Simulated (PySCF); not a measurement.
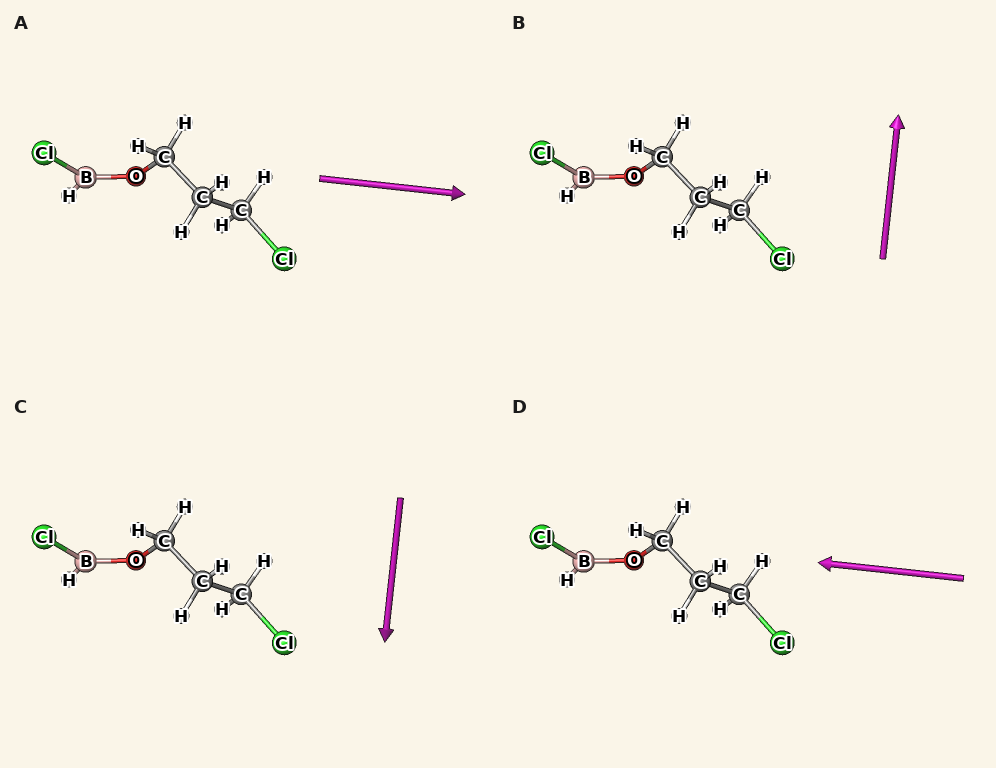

The same molecule four times, each with an arrow. Computed geometry: GFN2-xTB optimisation. No frequency run is at hand to confirm it as a minimum. Properties computed with PBE0/pcSseg-1, gas phase (PySCF 2.14.0).

### Which arrow points along the dipole moment, from the negative to the positive end?

B. The dipole moment is 1.71 D.

The geometry is semi-empirical. Around B such bond lengths and angles can be off by a tenth of an ångström or more and by several degrees, and values that hang on the shape move with them.

Timing: the PBE0/pcSseg-1 NMR shielding run behind this (14 atoms in its input) took 26 s (wall time) on one thread of Intel Xeon Platinum 8488C, with a peak memory of 0.77 GiB. The host was shared with other jobs.
